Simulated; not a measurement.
# Thickness series of a Pt/LiF/Al junction, part 4 of 6

How fast does the current through Pt/LiF/Al fall with each added layer? The lower electrode is Pt fcc(111), the upper one Al fcc(111); the barrier is LiF rock salt(111) (F and F faces). In the first transport cell, after relaxation, the nearest pair of electrode and barrier is Pt–F at 2.19 Å, along the normal, at the lower face and Al–F at 1.82 Å, along the normal, at the upper one. All share a net of side 2.878 Å, which strains the lower electrode by +2.5 %, the upper one by +0.8 % and the barrier by +0.0 %, against typed lattice constants near PBE's. The first steps treat the bulk electrodes alone.

PBE DFT, plane waves, PAW files (the session's first sound run).

So far, transmission at the Fermi level (a spin, zone mean): step 5 (transmission over a wide range of energy) 3.2e-7.

## Step 6: Conductance on a fine mesh, atomic planes in the barrier 5, gap between the electrodes 8.6 Å

Level of this step: PBE DFT, plane waves, PAW files; ballistic transmission by layer matching between semi-infinite leads.

System of this step: Pt/LiF/Al. The cell holds 21 atoms: 8 Pt, 3 F, 2 Li and 8 Al. Cell: a = 2.878 Å, b = 2.878 Å, c = 54.436 Å, α = 90.0°, β = 90.0°, γ = 120.0°. Regions: left electrode, 8 atoms (8 Pt); barrier, 5 atoms (3 F and 2 Li); right electrode, 8 atoms (8 Al). Vacuum lies along c.

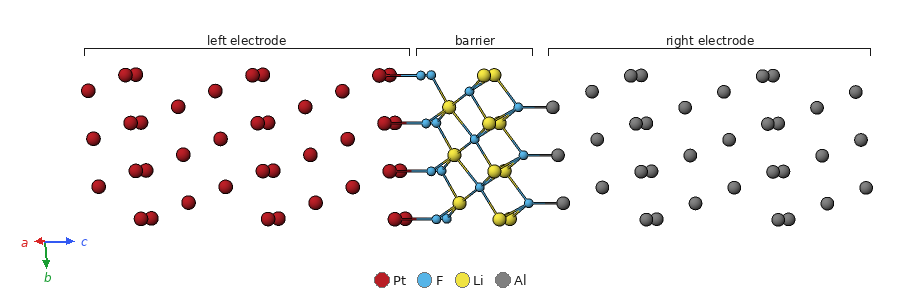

The cell of this step (platinum red, fluorine blue, lithium yellow, aluminium grey). 1×3×1 cells are drawn. Some periodic images of atoms are drawn too.

The conductance needs T(E) within ten thermal energies of the Fermi level, on steps under 1.5 kT, and a finer mesh (30×30), since the current can rest on few wavevectors.

input.yaml

```yaml
crystal:
  lattice:
    - [2.878, 0.0, 0.0]
    - [-1.439, 2.4924211121, 0.0]
    - [0.0, 0.0, 54.4364391064]
  atoms:
    - { symbol: Pt, position: [0.66666667, 0.33333333, 0.1285903361] }
    - { symbol: Pt, position: [0.0, 0.0, 0.1695835167] }
    - { symbol: Pt, position: [0.33333333, 0.66666667, 0.2105766972] }
    - { symbol: Pt, position: [0.66666667, 0.33333333, 0.2515698778] }
    - { symbol: Pt, position: [0.0, 0.0, 0.2925630584] }
    - { symbol: Pt, position: [0.33333333, 0.66666667, 0.3335562389] }
    - { symbol: Pt, position: [0.66666667, 0.33333333, 0.3745494195] }
    - { symbol: Pt, position: [0.0, 0.0, 0.4153045287] }
    - { symbol: F, position: [0.0, 0.0, 0.4554971938] }
    - { symbol: Li, position: [0.33333333, 0.66666667, 0.4728879326] }
    - { symbol: F, position: [0.66666667, 0.33333333, 0.4975259141] }
    - { symbol: Li, position: [0.0, 0.0, 0.516586997] }
    - { symbol: F, position: [0.33333333, 0.66666667, 0.5397916832] }
    - { symbol: Al, position: [0.33333333, 0.66666667, 0.573213902] }
    - { symbol: Al, position: [0.66666667, 0.33333333, 0.6161450356] }
    - { symbol: Al, position: [0.0, 0.0, 0.6586891403] }
    - { symbol: Al, position: [0.33333333, 0.66666667, 0.701233245] }
    - { symbol: Al, position: [0.66666667, 0.33333333, 0.7437773498] }
    - { symbol: Al, position: [0.0, 0.0, 0.7863214545] }
    - { symbol: Al, position: [0.33333333, 0.66666667, 0.8288655592] }
    - { symbol: Al, position: [0.66666667, 0.33333333, 0.8714096639] }
kpoints:
  mp_grid: { grid: [12, 12, 1] }
scf:
  occupations: { method: fermi_dirac, width: 0.1 }
  max_iter: 150
hamiltonian:
  xc: pbe
output:
  transmission:
    kmesh: [30, 30]
    e_range: [-0.26, 0.27]
    de: 0.0375
    leads: [[3, 4], [17, 18]]
```

Run with:

```console
> dft run input.yaml --threads 4 --pin off --max-ram 10240MiB --backend cpu --events-out ev --progress --plain --runs-dir out
```

Numbers of over 12 decimals in the logs are rounded to 6 here.

The program printed:

```text
[...]
Crystal: 21 atoms, lattice volume = 390.483 Å³
Basis set: ecut = 420 eV, 7645 PW (Γ)
Bands: 119, of which v1, the nominal top of the filled ones, is band 98 counted from 1 (97 counted from 0)
Symmetry: 6 space group operations
[...]
k-points: 19 of 144 (time reversal used)
[...]
SCF iter   1: F=—  HF=-107324.224817 eV  |F-HF|=—  |Δ(HF+E_count)|=         —  Δρ=2.10e-2  dr2=1.95e2  ethr=1.77e-3  ⟨swp⟩=6.8  Hψ=9040  notcnv=0  defer=60
[...]
SCF iter  11: F=-107323.699196 eV  HF=-107323.699196 eV  |F-HF|=2.03e-8  |Δ(HF+E_count)|=  6.26e-10  Δρ=1.26e-6  dr2=2.15e-8  ethr=5.13e-11  ⟨swp⟩=2.3  Hψ=4189  notcnv=0
SCF 1 converged in 11 iterations: F = -107323.699196 eV  dr2 = 2.15e-8
[...]
transmission: 403 of 4004 steps passed
transmission: 802 of 4004 steps passed
[...]
transmission: 4004 of 4004 steps passed
SCF converged after 11 iterations
Free energy (F): -107323.699196 eV
[...]
Internal energy: -107323.119692 eV  (E = F + TS)
E sigma→0 (E₀):  -107323.409444 eV
Entropy (-TS):   -0.579504 eV (-27.595 meV/atom)
Fermi energy:    9.185910 eV
[...]
--- Band table (eV; the first three rows and the last of 19) ---
  k-point 0: bands = [... 94 lower, 8.1329, 8.1329, 8.3594, 8.6114, 8.6114, 9.0221, 9.0221, 9.2613, ... 17 higher]
  k-point 1: bands = [... 94 lower, 7.9362, 8.1642, 8.2668, 8.5825, 8.6301, 9.0405, 9.1420, 9.2822, ... 17 higher]
  k-point 2: bands = [... 94 lower, 8.1522, 8.2436, 8.3641, 8.6730, 9.0637, 9.0857, 9.3365, 9.8756, ... 17 higher]
  k-point 18: bands = [... 94 lower, 8.7439, 8.7670, 8.8279, 8.8415, 8.9712, 8.9843, 9.0043, 9.1749, ... 17 higher]
--- Transmission ---
  basis      : 61 plane waves across, 44 finite elements along
  points     : 91, standing for a mesh of 30 x 30
  filling    : by the input's occupations and mesh, since the crystals that have channels conduct as metals do. If one of these is a semiconductor, that mesh has misplaced its level
[...]
filled         : 27.8 meV over the level at which it is neutral
    channels       : 1.983333e0 a spin
    conductance    : 2.1378e15 S/m² at 300 K; may be off by some 0.0 % by where its bands' edges are placed, 2.0 % from the k-mesh, 2.6 % from the distance to neutral
    slowest decay  : 0.0628 /Å at (0.3333, 0.3000)
[...]
filled         : 46.8 meV under the level at which it is neutral
    channels       : 1.321111e0 a spin
[...]
slowest decay  : 0.0364 /Å at (0.3333, 0.3000)
  junction   : crystal 0 to crystal 1, 14.11 to 38.63 Å
    transmission   : 2.229891e-4 a spin
    conductance    : 2.4226e11 S/m² at 300 K (2.1354e11 on every other point, 2.4224e11 on every other energy)
    error estimate : 0.0 % from the energy spacing and 0.7 % from band edges of the leads and from resonances (wavevectors taken as independent; lower de), 13.6 % from the k-mesh, 14.5 % from the steps of its leads' Hamiltonians or their offsets (lay more layers), 7.7 % from the distance to neutral
    resistance     : 4.1272e0 Ω µm² beyond half of each lead's own
```

Elapsed: 59 s, on 4 threads of Intel Xeon Platinum 8559C (Emerald Rapids), shared host; peak memory 1.6 GiB; 3.4 min of CPU time.

This step gave:

```yaml
free_energy: -107323.6992 eV
fermi_energy: 9.186 eV
transmission_at_the_fermi_level_a_spin_zone_mean: 2.23e-4
channels_of_the_lower_lead: 1.983
channels_of_the_upper_lead: 1.321
potential_step_in_the_lower_lead: 11.1 meV
ballistic_conductance_of_the_lower_lead: 2.14e15 S/m²
ballistic_conductance_of_the_upper_lead: 1.43e15 S/m²
junction_conductance: 2.42e11 S/m²
error_estimates_by_source_in_the_log_s_order: 0, 0.7, 13.6, 14.5, 7.7 %
resistance_area_product_beyond_the_leads: 4.127 Ω um²
```

One spin. The transmission, zone mean by energy, zero at the Fermi level:

```csv
energy (eV),"transmission, zone mean"
-0.260,1.9e-4
-0.223,1.8e-4
-0.185,1.8e-4
-0.147,1.8e-4
-0.110,1.8e-4
-0.072,1.9e-4
-0.035,2.1e-4
0.003,2.2e-4
0.040,2.4e-4
0.077,2.5e-4
0.115,2.8e-4
0.152,2.8e-4
0.190,2.8e-4
0.228,3.1e-4
0.265,2.8e-4
```

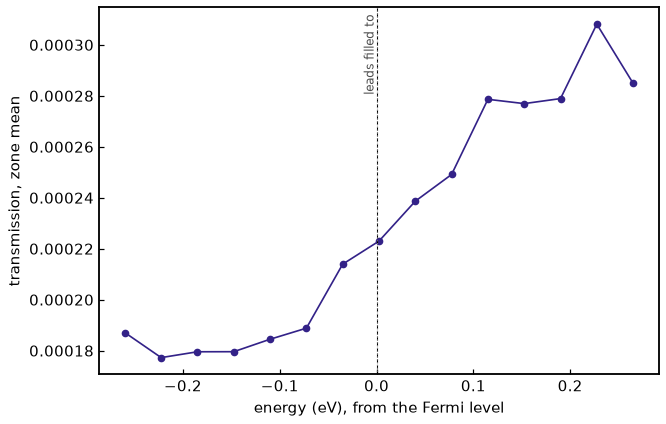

Transmission, zone mean, plotted against energy.

One spin. The open channels, zone mean by energy, zero at the Fermi level:

```csv
energy (eV),lower lead,upper lead
-0.260,2.14,1.27
-0.223,2.22,1.27
-0.185,2.22,1.30
-0.147,2.2,1.27
-0.110,2.11,1.27
-0.072,2.09,1.27
-0.035,2.08,1.29
0.003,1.98,1.32
0.040,1.93,1.37
0.077,1.74,1.37
0.115,1.62,1.37
0.152,1.44,1.40
0.190,1.30,1.40
0.228,1.23,1.41
0.265,1.18,1.39
```

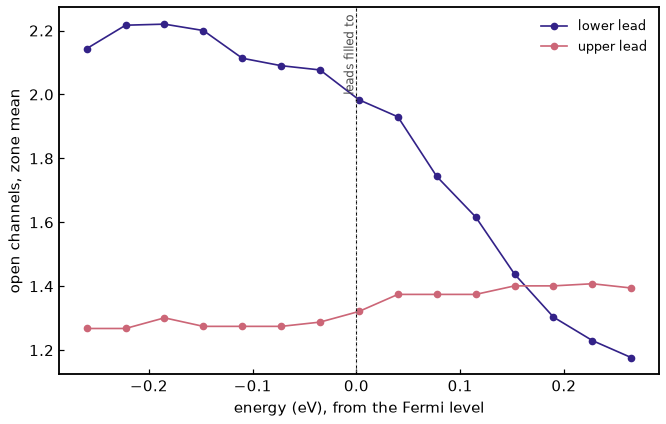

Open channels, zone mean against energy.

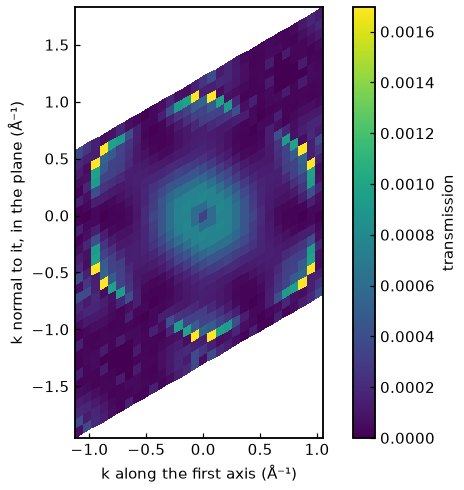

Transmission over k1 and k2. At 0.0025 eV from the Fermi level.

G = 2.4e11 S/m² (1/G = 4.13 Ω µm²). The largest error estimate is 14 %, from the leads' potential steps. In the worse lead the potential repeats within 16 meV, which the program lets pass, though it still puts 14 % of error on the junction's conductance through them. By hand, Landauer's formula with T at one energy: G = (e²/h) ΣT / A = 3.874e-5 S × 4.5e-4 / 7.173 Å² = 2.4e11 S/m², with T summed over both spins. The printed value averages T over the Fermi window and is 1.0 times this.

## Step 7: Conductance, atomic planes in the barrier 7, gap between the electrodes 10.96 Å

System of this step: Pt/LiF/Al. The cell holds 23 atoms: 8 Pt, 4 F, 3 Li and 8 Al. Cell: a = 2.878 Å, b = 2.878 Å, c = 56.800 Å, α = 90.0°, β = 90.0°, γ = 120.0°. Regions: left electrode, 8 atoms (8 Pt); barrier, 7 atoms (4 F and 3 Li); right electrode, 8 atoms (8 Al). Vacuum lies along c.

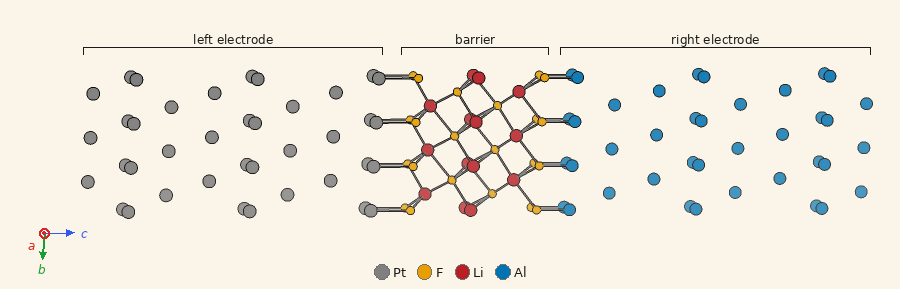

The cell of this step (platinum grey, fluorine orange, lithium red, aluminium blue). 1×3×1 cells are drawn. Some periodic images of atoms are drawn too.

Barrier layers are added or taken out in the middle, and the relaxed faces stay.

input.yaml

```yaml
crystal:
  lattice:
    - [2.878, 0.0, 0.0]
    - [-1.439, 2.4924211121, 0.0]
    - [0.0, 0.0, 56.7995555174]
  atoms:
    - { symbol: Pt, position: [0.66666667, 0.33333333, 0.123240401] }
    - { symbol: Pt, position: [0.0, 0.0, 0.1625280813] }
    - { symbol: Pt, position: [0.33333333, 0.66666667, 0.2018157616] }
    - { symbol: Pt, position: [0.66666667, 0.33333333, 0.2411034419] }
    - { symbol: Pt, position: [0.0, 0.0, 0.2803911222] }
    - { symbol: Pt, position: [0.33333333, 0.66666667, 0.3196788025] }
    - { symbol: Pt, position: [0.66666667, 0.33333333, 0.3589664828] }
    - { symbol: Pt, position: [0.0, 0.0, 0.3980259965] }
    - { symbol: F, position: [0.0, 0.0, 0.4365464664] }
    - { symbol: Li, position: [0.33333333, 0.66666667, 0.4532136724] }
    - { symbol: F, position: [0.66666667, 0.33333333, 0.4768266033] }
    - { symbol: Li, position: [0.0, 0.0, 0.4949583366] }
    - { symbol: F, position: [0.33333333, 0.66666667, 0.5184919231] }
    - { symbol: Li, position: [0.66666667, 0.33333333, 0.5366991473] }
    - { symbol: F, position: [0.0, 0.0, 0.5589384145] }
    - { symbol: Al, position: [0.0, 0.0, 0.5909701189] }
    - { symbol: Al, position: [0.33333333, 0.66666667, 0.6321151248] }
    - { symbol: Al, position: [0.66666667, 0.33333333, 0.6728892038] }
    - { symbol: Al, position: [0.0, 0.0, 0.7136632828] }
    - { symbol: Al, position: [0.33333333, 0.66666667, 0.7544373619] }
    - { symbol: Al, position: [0.66666667, 0.33333333, 0.7952114409] }
    - { symbol: Al, position: [0.0, 0.0, 0.8359855199] }
    - { symbol: Al, position: [0.33333333, 0.66666667, 0.876759599] }
kpoints:
  mp_grid: { grid: [12, 12, 1] }
scf:
  occupations: { method: fermi_dirac, width: 0.1 }
  max_iter: 150
hamiltonian:
  xc: pbe
output:
  transmission:
    kmesh: [30, 30]
    e_range: [-0.26, 0.27]
    de: 0.0375
    leads: [[3, 4], [19, 20]]
```

The program printed:

```text
[...]
Crystal: 23 atoms, lattice volume = 407.434 Å³
Basis set: ecut = 420 eV, 7977 PW (Γ)
Bands: 126, of which v1, the nominal top of the filled ones, is band 103 counted from 1 (102 counted from 0)
Symmetry: 6 space group operations
[...]
k-points: 19 of 144 (time reversal used)
[...]
SCF iter   1: F=—  HF=-108340.396581 eV  |F-HF|=—  |Δ(HF+E_count)|=         —  Δρ=2.06e-2  dr2=2.13e2  ethr=1.77e-3  ⟨swp⟩=6.8  Hψ=9685  notcnv=0  defer=82
[...]
SCF iter  10: F=-108339.848130 eV  HF=-108339.848131 eV  |F-HF|=8.67e-8  |Δ(HF+E_count)|=   2.26e-8  Δρ=2.71e-6  dr2=9.98e-8  ethr=4.88e-11  ⟨swp⟩=13.1  Hψ=8761  notcnv=0
SCF 1 converged in 10 iterations: F = -108339.848130 eV  dr2 = 9.98e-8
[...]
transmission: 430 of 4277 steps passed
transmission: 856 of 4277 steps passed
[...]
transmission: 4277 of 4277 steps passed
SCF converged after 10 iterations
Free energy (F): -108339.848130 eV
[...]
Internal energy: -108339.268567 eV  (E = F + TS)
E sigma→0 (E₀):  -108339.558349 eV
Entropy (-TS):   -0.579563 eV (-25.198 meV/atom)
Fermi energy:    8.987621 eV
[...]
--- Band table (eV; the first three rows and the last of 19) ---
  k-point 0: bands = [... 99 lower, 7.9352, 7.9352, 8.1632, 8.4134, 8.4134, 8.8239, 8.8239, 9.0630, ... 19 higher]
  k-point 1: bands = [... 99 lower, 7.7386, 7.9664, 8.0690, 8.3851, 8.4321, 8.8423, 8.9455, 9.0839, ... 19 higher]
  k-point 2: bands = [... 99 lower, 7.9492, 8.0456, 8.1674, 8.4750, 8.8677, 8.8875, 9.1382, 9.6730, ... 19 higher]
  k-point 18: bands = [... 99 lower, 8.5461, 8.5688, 8.6258, 8.6430, 8.7730, 8.7864, 8.8059, 8.9805, ... 19 higher]
--- Transmission ---
  basis      : 61 plane waves across, 47 finite elements along
  points     : 91, standing for a mesh of 30 x 30
[...]
filled         : 27.6 meV over the level at which it is neutral
    channels       : 1.983333e0 a spin
[...]
slowest decay  : 0.0622 /Å at (0.3333, 0.3000)
[...]
filled         : 47.2 meV under the level at which it is neutral
    channels       : 1.321111e0 a spin
[...]
slowest decay  : 0.0366 /Å at (0.3333, 0.3000)
  junction   : crystal 0 to crystal 1, 14.11 to 41.00 Å
    transmission   : 6.636216e-6 a spin
[...]
resistance     : 1.3905e2 Ω µm² beyond half of each lead's own
```

It took 63 s on 4 threads; peak memory 1.7 GiB; 3.7 min of CPU time.

This step gave:

```yaml
free_energy: -108339.8481 eV
fermi_energy: 8.988 eV
transmission_at_the_fermi_level_a_spin_zone_mean: 6.64e-6
potential_step_in_the_lower_lead: 10.8 meV
junction_conductance: 7.19e9 S/m²
error_estimates_by_source_in_the_log_s_order: 0.1, 2, 11.9, 10.6, 5.9 %
resistance_area_product_beyond_the_leads: 139.1 Ω um²
```

One spin. Transmission, zone mean against energy, zero at the Fermi level:

```csv
energy (eV),"transmission, zone mean"
-0.260,5.7e-6
-0.223,5.6e-6
-0.185,5.6e-6
-0.147,5.7e-6
-0.110,5.8e-6
-0.072,5.8e-6
-0.035,6.3e-6
0.003,6.6e-6
0.040,7.1e-6
0.077,7.2e-6
0.115,7.7e-6
0.152,7.9e-6
0.190,8.0e-6
0.228,8.2e-6
0.265,8.3e-6
```

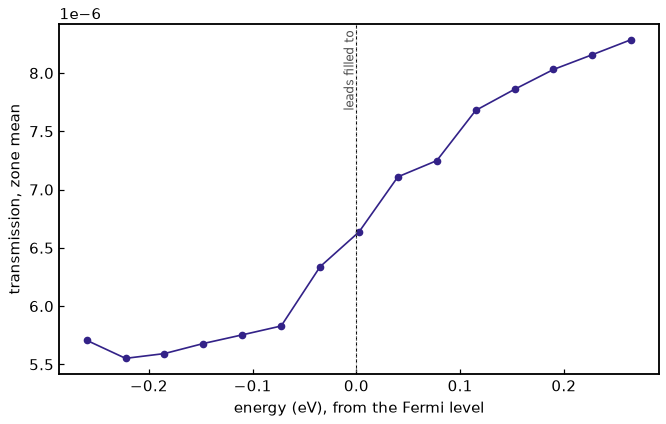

Transmission, zone mean against energy.

One spin. Open channels, zone mean against energy, zero at the Fermi level:

| energy (eV) | lower lead | upper lead |
| --- | --- | --- |
| -0.260 | 2.14 | 1.27 |
| -0.223 | 2.22 | 1.28 |
| -0.185 | 2.22 | 1.30 |
| -0.147 | 2.2 | 1.27 |
| -0.110 | 2.11 | 1.27 |
| -0.072 | 2.10 | 1.27 |
| -0.035 | 2.06 | 1.29 |
| 0.003 | 1.98 | 1.32 |
| 0.040 | 1.93 | 1.37 |
| 0.077 | 1.74 | 1.37 |
| 0.115 | 1.62 | 1.37 |
| 0.152 | 1.44 | 1.40 |
| 0.190 | 1.30 | 1.40 |
| 0.228 | 1.23 | 1.41 |
| 0.265 | 1.18 | 1.39 |

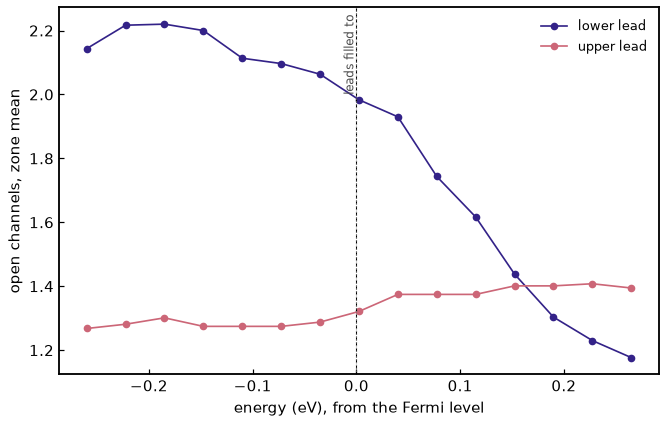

Open channels, zone mean, plotted against energy.

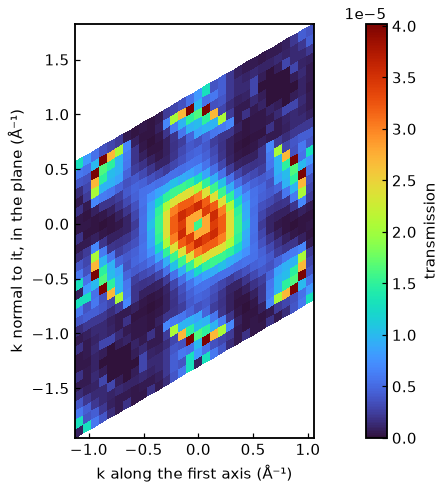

Transmission over k1 and k2. At 0.0025 eV from the Fermi level.

G = 7.2e9 S/m² (1/G = 139 Ω µm²), 0.030 times the step before of this kind. The largest error estimate is 12 %, from the mesh across the current. In the worse lead the potential repeats within 16 meV, which the program lets pass, though it still puts 11 % of error on the junction's conductance through them.

(Part 4 of 6 ends here.)

[Logs are printed without paths, hosts, clocks, repeated set-up lines and the standing remarks that a program may print on its own settings, such as how far it seeks lower states.]

[Hosts, paths, dates, database ids (printed as entryN), source tags and the programs' standing remarks are cut or masked in the printed files.]
